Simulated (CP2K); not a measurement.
**C2H6CuFS (SMILES C[S](C)->[Cu][F]): levels of theory compared**

We compute a comparison of 3 runs (GFN2-xTB, PM6, GFN1-xTB) of C2H6CuFS. 

The calculation is run with CP2K 2026.2.

4 further runs of the same task are left out: 4 set aside as unsound or not needed.

### Step 1. The structure to begin with

The species is C2H6CuFS (11 atoms), meant as a singlet with charge 0. SMILES: `C[S](C)->[Cu][F]`. Geometry: a GFN2-xTB relaxation, a rough one for these elements and not checked as a minimum. This is one conformer, not always the lowest.

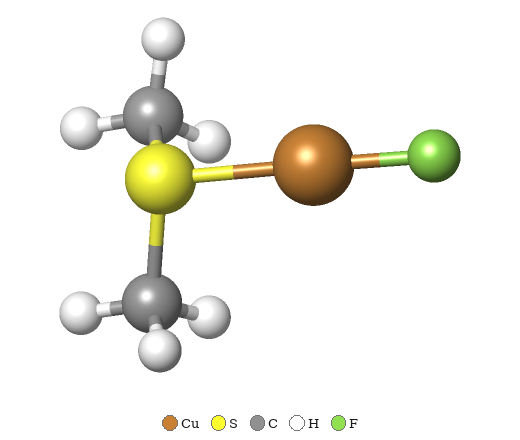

The structure, seen from a chosen angle (copper orange, sulfur yellow, carbon grey, hydrogen white, fluorine green).

### Step 2. Energy and gradient at GFN2-xTB (run 1)

Input file molecule.xyz:

```xyz
11

Cu     0.963430    -0.306300    -1.937290
S      0.877290    -0.273510     0.247460
C     -0.615570    -1.256090     0.617720
C      0.207970     1.386010     0.607410
H     -1.447350    -0.915350     0.009850
H     -0.841880    -1.154730     1.675780
H     -0.383430    -2.290040     0.386090
H     -0.682290     1.566720     0.014040
H     -0.015740     1.445180     1.669200
H      0.979000     2.104870     0.350870
F      0.958580    -0.306750    -3.641120
```

Input file run.py:

```python
import numpy as np
from ase.io import read
from ase.calculators.cp2k import CP2K

atoms = read("molecule.xyz")
atoms.set_cell([12.4, 14.4, 15.3])
atoms.center()
cp2k_input = """
&FORCE_EVAL
    METHOD Quickstep
    &DFT
        # Quickstep
        &QS
            METHOD XTB
            EPS_DEFAULT 1.0E-10
            &XTB
                GFN_TYPE TBLITE
                &TBLITE
                    METHOD GFN2
                &END TBLITE
                CHECK_ATOMIC_CHARGES F
            &END XTB
        &END QS
        # isolated system
        &POISSON
            PERIODIC NONE
            POISSON_SOLVER ANALYTIC
        &END POISSON
        &SCF
            SCF_GUESS ATOMIC
            EPS_SCF 1.0E-07
            MAX_SCF 150
            ADDED_MOS 2
            EPS_DIIS 1
            &DIAGONALIZATION
                ALGORITHM STANDARD
            &END DIAGONALIZATION
            &MIXING
                METHOD DIRECT_P_MIXING
                ALPHA 0.4
            &END MIXING
            &SMEAR ON
                METHOD FERMI_DIRAC
                ELECTRONIC_TEMPERATURE [K] 300
            &END SMEAR
        &END SCF
        # extra output
        &PRINT
            &MOMENTS
                PERIODIC F
                REFERENCE COM
                MAX_MOMENT 1
            &END MOMENTS
            &MO ON
                ENERGIES T
                OCCUPATION_NUMBERS T
                NDIGITS 6
                &EACH
                    QS_SCF 0
                &END EACH
                ADD_LAST NUMERIC
            &END MO
            &HIRSHFELD OFF
            &END HIRSHFELD
        &END PRINT
    &END DFT
    &SUBSYS
    &END SUBSYS
&END FORCE_EVAL
"""
cp2k = CP2K(command="cp2k.psmp -s", label="calc", inp=cp2k_input, basis_set=None, basis_set_file=None, potential_file=None, pseudo_potential=None, xc=None, cutoff=None, max_scf=None, charge=None, uks=False,
            force_eval_method=None, print_level="LOW", poisson_solver=None, stress_tensor=False)
atoms.calc = cp2k
e = atoms.get_potential_energy()
f = atoms.get_forces()
print(f"energy = {e:.6f} eV")
print("forces (eV/angstrom):")
for s, v in zip(atoms.get_chemical_symbols(), f):
    print(f"{s:2s} {v[0]:10.5f} {v[1]:10.5f} {v[2]:10.5f}")
```

Started as:

```
OMP_NUM_THREADS=1 python run.py
```

What it wrote:

```text
energy = -523.552262 eV
forces (eV/angstrom):
Cu    0.00155   -0.00124   -0.29359
S    -0.01910    0.00922    0.15694
C    -0.02769   -0.01424    0.00423
C    -0.00593    0.03257    0.00402
H     0.00239   -0.00281   -0.00036
H     0.02151    0.01068   -0.00856
H     0.00510   -0.00988   -0.00268
H     0.00273   -0.00098   -0.00431
H     0.00927   -0.02171   -0.00773
H     0.00565    0.00009    0.00027
F     0.00453   -0.00170    0.15176
```

calc.out:

```text
CP2K| version string:                                       CP2K version 2026.2
 CP2K| Input file name                                                  calc.inp

[... 16 lines left out ...]
 *** WARNING in qs_kind_types.F:2330 :: Information provided in the input ***
[... 11 lines left out ...]
 *** WARNING in qs_kind_types.F:2330 :: Information provided in the input ***
[... 81 lines left out ...]
  Repulsive potential energy:                                   0.12490606960974
[... 4 lines left out ...]
  Electronic entropic energy:                                  -0.00000000000000
[... 5 lines left out ...]
 TB_DIPOLE| Dipole type                                             non-periodic
[... 3 lines left out ...]
 TB_DIPOLE| Derivative [a.u.]       0.00000000       0.00000000       0.00000000
[... 39 lines left out ...]
 -------------------------------------------------------------------------------
```

Wall time 1.5 s (1 thread of Arm Neoverse N1, shared host); peak memory 0.14 GiB.

### Step 3. Energy and gradient at PM6 (run 2)

molecule.xyz is that of step 2.

Input file run.py:

```python
import numpy as np
from ase.io import read
from ase.calculators.cp2k import CP2K

atoms = read("molecule.xyz")
atoms.set_cell([18.4, 20.4, 21.3])
atoms.center()
template = """
&FORCE_EVAL
   METHOD Quickstep
   &DFT
      CHARGE 0
      MULTIPLICITY 1
      ! Quickstep
      &QS
         METHOD PM6
         EPS_DEFAULT 1.0E-10
         &SE
            &COULOMB
               CUTOFF [angstrom] 50
               RC_RANGE [angstrom] 0
            &END COULOMB
            &EXCHANGE
               CUTOFF [angstrom] 50
               RC_RANGE [angstrom] 0
            &END EXCHANGE
         &END SE
      &END QS
      ! no periodic images
      &POISSON
         PERIODIC NONE
         POISSON_SOLVER ANALYTIC
      &END POISSON
      ! self-consistent field
      &SCF
         SCF_GUESS ATOMIC
         EPS_SCF 1.0E-06
         MAX_SCF 100
         ADDED_MOS 2
         &DIAGONALIZATION
            ALGORITHM STANDARD
         &END DIAGONALIZATION
         &MIXING
            METHOD DIRECT_P_MIXING
            ALPHA 0.4
         &END MIXING
         &SMEAR ON
            METHOD FERMI_DIRAC
            ELECTRONIC_TEMPERATURE [K] 300
         &END SMEAR
      &END SCF
      ! extra output
      &PRINT
         &MOMENTS
            PERIODIC F
            REFERENCE COM
            MAX_MOMENT 1
         &END MOMENTS
         &MO ON
            ENERGIES T
            OCCUPATION_NUMBERS T
            NDIGITS 6
            &EACH
               QS_SCF 0
            &END EACH
            ADD_LAST NUMERIC
         &END MO
         &HIRSHFELD OFF
         &END HIRSHFELD
      &END PRINT
   &END DFT
   &SUBSYS
   &END SUBSYS
&END FORCE_EVAL
"""
cp2k = CP2K(command="cp2k.psmp -s", label="molecule", inp=template, basis_set=None, basis_set_file=None, potential_file=None, pseudo_potential=None, xc=None, cutoff=None, max_scf=None, charge=None, uks=False,
            force_eval_method=None, print_level="LOW", poisson_solver=None, stress_tensor=False)
atoms.calc = cp2k
print("E / eV:", round(atoms.get_potential_energy(), 6))
forces = atoms.get_forces()
print(np.array2string(forces, precision=5, suppress_small=True))
print("largest force / (eV/A): %.4f" % np.linalg.norm(forces, axis=1).max())
```

Started as:

```
OMP_NUM_THREADS=1 python run.py
```

What it wrote:

```text
E / eV: -1630.125834
[[-0.08959  0.03344  1.95216]
 [-0.27696  0.08304 -2.29504]
 [ 0.92432  0.55847 -0.12299]
 [ 0.44849 -0.98196 -0.11552]
 [-0.39433 -0.10811 -0.02347]
 [-0.26764 -0.14738  0.21287]
 [-0.13887 -0.41625  0.00237]
 [-0.2651   0.31074 -0.02495]
 [-0.13367  0.27373  0.21207]
 [ 0.11752  0.41826 -0.00364]
 [ 0.07585 -0.02399  0.20615]]
largest force / (eV/A): 2.3132
```

molecule.out:

```text
CP2K| version string:                                       CP2K version 2026.2
 CP2K| Input file name                                              molecule.inp

[... 22 lines left out ...]
 *** WARNING in qs_kind_types.F:2264 :: Information provided in the input ***
[... 66 lines left out ...]
  Step     Update method      Time    Convergence         Total energy    Change
[... 31 lines left out ...]
  Fermi energy:                                                -0.04860286889734
[... 18 lines left out ...]
 SE_DIPOLE| Dipole type                                             non-periodic
[... 2 lines left out ...]
 SE_DIPOLE| Derivative [a.u.]       0.00000000       0.00000000       0.00000000
[... 27 lines left out ...]
 -------------------------------------------------------------------------------
```

Run time: 1.4 s. Hardware: 1 thread of Arm Neoverse N1, shared host; peak memory 0.14 GiB.

### Step 4. Energy and gradient at GFN1-xTB (run 3)

Input file molecule.inp:

```
&GLOBAL
  PROJECT_NAME molecule
  RUN_TYPE ENERGY_FORCE
  PRINT_LEVEL MEDIUM
&END GLOBAL

&FORCE_EVAL
  METHOD QUICKSTEP
  &DFT
    # Quickstep
    &QS
      METHOD XTB
      EPS_DEFAULT 1.0E-10
      &XTB
        GFN_TYPE 1
        CHECK_ATOMIC_CHARGES F
      &END XTB
    &END QS
    # no periodic images
    &POISSON
      PERIODIC NONE
      POISSON_SOLVER ANALYTIC
    &END POISSON
    &SCF
      SCF_GUESS ATOMIC
      EPS_SCF 1.0E-07
      MAX_SCF 40
      &OT
        MINIMIZER DIIS
        PRECONDITIONER FULL_ALL
      &END OT
      &OUTER_SCF
        EPS_SCF 1.0E-07
        MAX_SCF 10
      &END OUTER_SCF
    &END SCF
    &PRINT
      &MOMENTS
        PERIODIC F
        REFERENCE COM
        MAX_MOMENT 1
      &END MOMENTS
      &MO_CUBES
        NLUMO 3
        NHOMO -1
        WRITE_CUBE F
      &END MO_CUBES
      &HIRSHFELD OFF
      &END HIRSHFELD
    &END PRINT
  &END DFT
  &SUBSYS
    # box in angstrom
    &CELL
      ABC 12.4 14.4 15.3
      PERIODIC NONE
    &END CELL
    &COORD
      Cu     0.963430    -0.306300    -1.937290
      S      0.877290    -0.273510     0.247460
      C     -0.615570    -1.256090     0.617720
      C      0.207970     1.386010     0.607410
      H     -1.447350    -0.915350     0.009850
      H     -0.841880    -1.154730     1.675780
      H     -0.383430    -2.290040     0.386090
      H     -0.682290     1.566720     0.014040
      H     -0.015740     1.445180     1.669200
      H      0.979000     2.104870     0.350870
      F      0.958580    -0.306750    -3.641120
    &END COORD
    &TOPOLOGY
      &CENTER_COORDINATES
      &END CENTER_COORDINATES
    &END TOPOLOGY
  &END SUBSYS
  # extra output
  &PRINT
    &FORCES ON
    &END FORCES
  &END PRINT
&END FORCE_EVAL
```

Started as:

```
OMP_NUM_THREADS=1 cp2k.psmp molecule.inp > molecule.out
```

What it wrote:

```text
CP2K| version string:                                       CP2K version 2026.2
[...]
 GLOBAL| Method name                                                        CP2K
[...]
 GLOBAL| Run type                                                   ENERGY_FORCE
[...]
                             - Atoms:                                         11
[...]
                             - Spherical basis functions:                     42
[...]
 Number of electrons:                                                         38
[...]
     1 OT DIIS     0.15E+00    0.0     0.03401762       -20.7636368295 -2.08E+01
[...]
    11 OT DIIS     0.15E+00    0.0     0.00000006       -20.8218277891 -5.01E-12
  *** SCF run converged in    11 steps ***
[...]
 TB_DIPOLE| Moment [Debye]         -1.76095409       0.56267079       6.95311378
 TB_DIPOLE| Derivative [a.u.]       0.00000000       0.00000000       0.00000000
[...]
 ENERGY| Total FORCE_EVAL ( QS ) energy [hartree]            -20.821827789057931
 FORCES| Atomic forces [hartree/bohr]
 FORCES|   Atom     x               y               z               |f|
 FORCES|      1  2.37972738E-04 -8.54735869E-05  6.95160750E-03   6.95620469E-03
 FORCES|      2 -4.24809325E-03  1.39706989E-03  1.22211710E-02   1.30136514E-02
 FORCES|      3  5.25097185E-03  3.67343914E-03 -1.03622014E-03   6.49158013E-03
 FORCES|      4  2.40905932E-03 -5.90654236E-03 -9.86315936E-04   6.45473691E-03
 FORCES|      5 -2.19694108E-03 -1.02023447E-03  1.01958827E-03   2.62811505E-03
 FORCES|      6 -1.04820609E-03 -2.80615328E-04 -1.72755764E-04   1.09878366E-03
 FORCES|      7  2.96634063E-04 -7.73219517E-04 -9.25955023E-05   8.33327136E-04
 FORCES|      8 -1.23962700E-03  2.05322318E-03  9.42053278E-04   2.57679353E-03
 FORCES|      9 -7.33390096E-04  8.01155234E-04 -1.50796504E-04   1.09656296E-03
 FORCES|     10  5.84852981E-04  3.84470614E-04 -5.51870734E-05   7.02079964E-04
 FORCES|     11  6.86766573E-04 -2.43272800E-04 -1.86405492E-02   1.86547823E-02
 FORCES| Sum    -7.02563008E-17 -3.63207728E-17  1.59594560E-16
 FORCES| Total atomic force                                       1.78116731E-16
[...]
```

Run time: 0.68 s. Hardware: 1 thread of Arm Neoverse N1, shared host; peak memory 0.15 GiB.

### Step 5. All runs side by side

```
run     level  SCF convergence threshold  iteration cap  energy (Eh)  dipole moment (D)  HOMO energy (eV)  LUMO energy (eV)  wall time
  1  GFN2-xTB                      1e-07            150   -19.240192               7.98             -9.83             -6.83      1.5 s
  2       PM6                      1e-06            100   -59.906025               8.20             -8.45             -0.44      1.4 s
  3  GFN1-xTB                      1e-07             40   -20.821828               7.19            -10.27                 –     0.68 s
```

### Step 6. What came out

```
                                        quantity          value
                             run 3: total energy   -20.82183 Eh
run 3: dipole moment (from atomic charges alone)         7.19 D
                              run 3: HOMO energy      -10.27 eV
                        run 3: dispersion energy  -10.47 kJ/mol
                 run 3: largest force on an atom     0.959 eV/Å
```

What this shows: The dipole moment (its size) runs from 7.19 D (GFN1-xTB) to 8.20 D (PM6). Some of these are taken from atomic charges alone. Force-field and semi-empirical energies have zeros of their own, so their totals don't compare. All runs together took 3.6 s, the longest 1.5 s.
